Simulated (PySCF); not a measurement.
## H3F5: geometry relaxation

H3F5, computed with PBE0-D3(BJ)/def2-SVPD geometry optimisation, gas phase (PySCF 2.14.0).

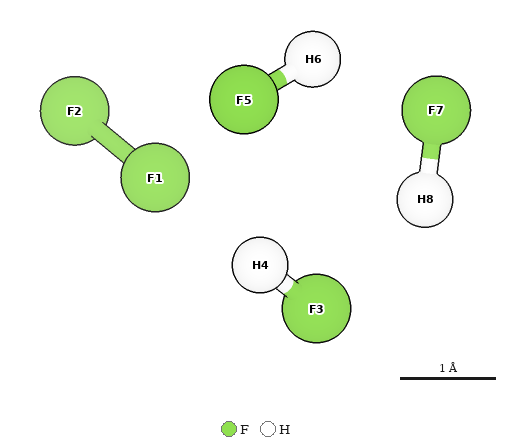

Figure 1. The structure as given in the input (ball-and-stick view, seen at an oblique angle; atoms are numbered from 1 in the order of the input). Bond lengths as drawn: F–F 1.40 Å and F–H 0.93 to 0.95 Å.

Input
```
{"job": {"xc": "PBE0", "basis": "def2-SVPD", "d3": "d3bj", "grid": 2, "kind": "geom", "shake": 0.01}, "charge": 0, "multiplicity": 1, "parts": [{"atoms": "0-1", "charge": 0, "multiplicity": 1}, {"atoms": "2-3", "charge": 0, "multiplicity": 1}, {"atoms": "4-5", "charge": 0, "multiplicity": 1}, {"atoms": "6-7", "charge": 0, "multiplicity": 1}]}
F      0.450278    -0.155980    -0.307949
F     -0.615312    -1.071123    -0.324428
F      2.636068     1.856733    -0.069591
H      2.243061     1.920469     0.768955
F      0.678649     2.609712     1.306790
H      0.296121     2.995242     0.532500
F      0.756992     3.092803    -1.166976
H      1.598003     2.655076    -1.214906
```

The first line tells a small driver script what to run in PySCF; the rest is the geometry in Å.

Run on 1 CPU thread, shared host.

Launch command:
```bash
OMP_NUM_THREADS=1 python <driver script> task.json out
```

What the program printed
```
step   0  E = -500.03168252  max force = 0.014565
step   1  E = -500.03589147  max force = 0.015966
step   2  E = -500.03052926  max force = 0.039548
step   3  E = -500.03572867  max force = 0.021385
step   4  E = -500.03650186  max force = 0.004936
step   5  E = -500.03677734  max force = 0.002073
step   6  E = -500.03680270  max force = 0.000776
step   7  E = -500.03681812  max force = 0.000648
step   8  E = -500.03684417  max force = 0.000388
step   9  E = -500.03687083  max force = 0.000889
step  10  E = -500.03690758  max force = 0.001259
step  11  E = -500.03692387  max force = 0.000736
step  12  E = -500.03693231  max force = 0.000123
optimisation converged
```

Trajectory as extended XYZ (Å, eV, eV/Å), 13 frames, from step=0 to step=12
```
8
Properties=species:S:1:pos:R:3:forces:R:3 step=0 energy=-13606.55514
F     0.4503   -0.1560   -0.3080   -0.7334  -0.6412  -0.0162
F    -0.6153   -1.0711   -0.3244    0.7456   0.6494   0.0117
F     2.6361    1.8567   -0.0696    0.7489  -0.3370  -0.4060
H     2.2431    1.9205    0.7690   -0.4861   0.2264   0.1381
F     0.6786    2.6097    1.3068   -0.4553   0.2658   0.1014
H     0.2961    2.9952    0.5325    0.5282  -0.3691   0.2288
F     0.7570    3.0928   -1.1670    0.3280  -0.0598  -0.4912
H     1.5980    2.6551   -1.2149   -0.6760   0.2654   0.4334
8
Properties=species:S:1:pos:R:3:forces:R:3 step=1 energy=-13606.66967
F     0.4794   -0.2227   -0.3319    0.8210   0.5571  -0.0202
F    -0.6351   -0.9929   -0.3021   -0.8040  -0.5414   0.0197
F     2.6995    1.8050   -0.0327   -0.1892   0.1033   0.0036
H     2.1392    1.9833    0.7017    0.0417  -0.0600   0.0841
F     0.6295    2.6476    1.3419    0.1387  -0.0316  -0.1563
H     0.3896    2.9426    0.4823   -0.1096   0.0523   0.0020
F     0.7669    3.1004   -1.2340    0.0303  -0.0545   0.1804
H     1.5747    2.6396   -1.1009    0.0712  -0.0251  -0.1134
8
Properties=species:S:1:pos:R:3:forces:R:3 step=2 energy=-13606.52375
F     0.5269   -0.1943   -0.3323   -2.0161  -1.3815   0.0503
F    -0.6755   -1.0148   -0.3019    2.0336   1.3935  -0.0540
F     2.6275    1.8479   -0.0487    0.5230  -0.3004  -0.0551
H     2.1506    1.9582    0.7538   -0.2380   0.1642  -0.1622
F     0.6927    2.6308    1.2815   -0.2612   0.0345   0.5337
H     0.3384    2.9679    0.4793    0.2666  -0.1065  -0.1398
F     0.7788    3.0774   -1.1551   -0.2563   0.2267  -0.4732
H     1.6046    2.6297   -1.1521   -0.0516  -0.0306   0.3003
8
Properties=species:S:1:pos:R:3:forces:R:3 step=3 energy=-13606.66524
F     0.5066   -0.2056   -0.3323   -1.0815  -0.7539   0.0285
F    -0.6593   -1.0071   -0.3019    1.0997   0.7668  -0.0308
F     2.6694    1.8231   -0.0402    0.0917  -0.0542  -0.0409
H     2.1436    1.9728    0.7245   -0.1024   0.0454   0.0043
F     0.6566    2.6401    1.3173   -0.0034  -0.0140   0.1153
H     0.3676    2.9537    0.4801    0.0486  -0.0092  -0.0826
F     0.7710    3.0912   -1.2006   -0.0853   0.0548  -0.0644
H     1.5883    2.6349   -1.1225    0.0327  -0.0358   0.0705
8
Properties=species:S:1:pos:R:3:forces:R:3 step=4 energy=-13606.68628
F     0.4932   -0.2187   -0.3317    0.2538   0.1659  -0.0055
F    -0.6400   -0.9895   -0.3030   -0.2374  -0.1522   0.0038
F     2.6582    1.8269   -0.0395    0.1676  -0.0924  -0.0543
H     2.1337    1.9727    0.7276   -0.1178   0.0620  -0.0203
F     0.6698    2.6378    1.3083   -0.0636  -0.0030   0.1877
H     0.3674    2.9539    0.4760    0.0889  -0.0242  -0.0859
F     0.7710    3.0878   -1.1889   -0.1019   0.0751  -0.1357
H     1.5906    2.6320   -1.1244    0.0103  -0.0311   0.1102
8
Properties=species:S:1:pos:R:3:forces:R:3 step=5 energy=-13606.69377
F     0.4968   -0.2173   -0.3316    0.1066   0.0633  -0.0016
F    -0.6412   -0.9889   -0.3033   -0.0897  -0.0496   0.0005
F     2.6726    1.8167   -0.0347   -0.0213   0.0039  -0.0134
H     2.1242    1.9794    0.7137   -0.0193   0.0006   0.0157
F     0.6580    2.6415    1.3216    0.0141  -0.0040  -0.0148
H     0.3832    2.9467    0.4744    0.0039   0.0036  -0.0069
F     0.7672    3.0922   -1.2055    0.0081  -0.0144   0.0208
H     1.5831    2.6327   -1.1103   -0.0024  -0.0033  -0.0003
8
Properties=species:S:1:pos:R:3:forces:R:3 step=6 energy=-13606.69446
F     0.5038   -0.2164   -0.3313   -0.0233  -0.0240   0.0013
F    -0.6414   -0.9843   -0.3040    0.0399   0.0371  -0.0025
F     2.6650    1.8167   -0.0358    0.0059  -0.0078  -0.0179
H     2.1178    1.9803    0.7137   -0.0236   0.0011   0.0179
F     0.6609    2.6406    1.3190    0.0091  -0.0039   0.0136
H     0.3878    2.9467    0.4714   -0.0035   0.0066  -0.0192
F     0.7669    3.0892   -1.2014   -0.0149   0.0053   0.0032
H     1.5832    2.6302   -1.1073    0.0105  -0.0144   0.0037
8
Properties=species:S:1:pos:R:3:forces:R:3 step=7 energy=-13606.69488
F     0.5125   -0.2167   -0.3310   -0.0173  -0.0190   0.0007
F    -0.6388   -0.9751   -0.3052    0.0333   0.0315  -0.0020
F     2.6587    1.8143   -0.0356    0.0096  -0.0126  -0.0136
H     2.1094    1.9795    0.7127   -0.0129  -0.0008   0.0140
F     0.6636    2.6414    1.3172    0.0009  -0.0023   0.0185
H     0.3913    2.9467    0.4686   -0.0064   0.0084  -0.0139
F     0.7659    3.0870   -1.1979   -0.0166   0.0071  -0.0054
H     1.5813    2.6257   -1.1043    0.0095  -0.0123   0.0017
8
Properties=species:S:1:pos:R:3:forces:R:3 step=8 energy=-13606.69559
F     0.5372   -0.2175   -0.3303    0.0044  -0.0025  -0.0009
F    -0.6310   -0.9484   -0.3084    0.0094   0.0132  -0.0006
F     2.6446    1.8031   -0.0357   -0.0048  -0.0084   0.0199
H     2.0941    1.9751    0.7122    0.0189  -0.0118  -0.0184
F     0.6655    2.6444    1.3156   -0.0151   0.0121  -0.0042
H     0.3958    2.9501    0.4648   -0.0031  -0.0017   0.0196
F     0.7622    3.0816   -1.1939    0.0057  -0.0018  -0.0109
H     1.5756    2.6145   -1.1001   -0.0153   0.0009  -0.0046
8
Properties=species:S:1:pos:R:3:forces:R:3 step=9 energy=-13606.69632
F     0.5690   -0.2182   -0.3301    0.0206   0.0084  -0.0024
F    -0.6200   -0.9140   -0.3120   -0.0103  -0.0003   0.0007
F     2.6306    1.7867   -0.0349   -0.0235  -0.0039   0.0457
H     2.0798    1.9655    0.7125    0.0432  -0.0154  -0.0423
F     0.6646    2.6514    1.3160   -0.0256   0.0176  -0.0259
H     0.3957    2.9553    0.4635    0.0045  -0.0065   0.0448
F     0.7580    3.0767   -1.1922    0.0235  -0.0163  -0.0121
H     1.5662    2.5995   -1.0983   -0.0325   0.0163  -0.0084
8
Properties=species:S:1:pos:R:3:forces:R:3 step=10 energy=-13606.69732
F     0.6293   -0.2203   -0.3312    0.0367   0.0158  -0.0039
F    -0.5975   -0.8464   -0.3182   -0.0367  -0.0143   0.0014
F     2.6051    1.7508   -0.0323   -0.0301   0.0150   0.0647
H     2.0595    1.9468    0.7150    0.0522  -0.0229  -0.0579
F     0.6581    2.6647    1.3187   -0.0242   0.0251  -0.0433
H     0.3927    2.9696    0.4651    0.0085  -0.0166   0.0581
F     0.7486    3.0648   -1.1941    0.0387  -0.0240  -0.0070
H     1.5481    2.5729   -1.0986   -0.0451   0.0220  -0.0121
8
Properties=species:S:1:pos:R:3:forces:R:3 step=11 energy=-13606.69776
F     0.6492   -0.2223   -0.3333    0.0190   0.0065  -0.0039
F    -0.5909   -0.8228   -0.3198   -0.0228  -0.0069   0.0012
F     2.6022    1.7409   -0.0289   -0.0209   0.0080   0.0378
H     2.0566    1.9363    0.7171    0.0336  -0.0051  -0.0317
F     0.6540    2.6724    1.3217   -0.0158   0.0092  -0.0277
H     0.3872    2.9747    0.4686    0.0095  -0.0070   0.0338
F     0.7457    3.0612   -1.1981    0.0220  -0.0235  -0.0034
H     1.5400    2.5625   -1.1029   -0.0247   0.0187  -0.0061
8
Properties=species:S:1:pos:R:3:forces:R:3 step=12 energy=-13606.69799
F     0.6491   -0.2245   -0.3361    0.0032  -0.0009  -0.0033
F    -0.5933   -0.8208   -0.3189   -0.0063   0.0014   0.0010
F     2.6070    1.7411   -0.0259    0.0038   0.0038  -0.0018
H     2.0634    1.9363    0.7196   -0.0018   0.0042   0.0057
F     0.6498    2.6731    1.3235    0.0027   0.0004   0.0029
H     0.3842    2.9772    0.4722   -0.0019  -0.0023  -0.0047
F     0.7439    3.0573   -1.2028   -0.0005  -0.0034   0.0003
H     1.5397    2.5632   -1.1071    0.0008  -0.0033  -0.0001
```

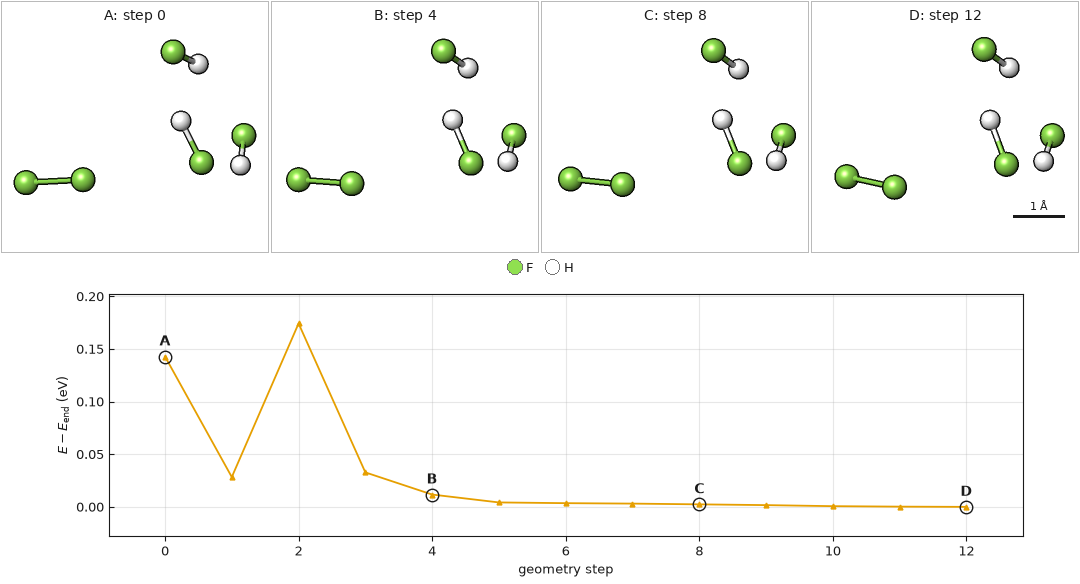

Figure 2. Frames of the relaxation (ball-and-stick view, seen at a tilt) above the curves, on which the letters mark them (steps are counted from 0).

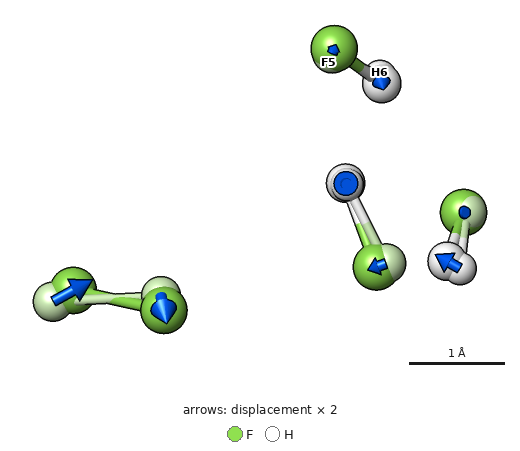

Figure 3. Start (faint) and end (solid) with the displacements as blue arrows, magnified 2 times (ball-and-stick view, seen at a tilt). The two geometries are laid on each other by the best rigid fit. The energy falls by 0.143 eV in 12 geometry steps. Largest force component: 0.75 eV/Å at the start, 0.0063 eV/Å at the end. F2 moves most after the best rigid fit: 0.25 Å. Largest moves by element: F 0.25 Å, H 0.18 Å. Among the contacts that change: F1–F2 1.405 → 1.378 Å, F3–H4 0.928 → 0.943 Å. (Atoms are counted from 1 in the order of the input.)

Key numbers

- outcome: converged
- total energy: −500.036932 hartree
- dipole moment: 0.06 D
- point group: C1
- wall time: 65 s
- peak memory: 0.59 GiB

Hardware used: one thread of Arm Neoverse V2. The machine was shared with other jobs.
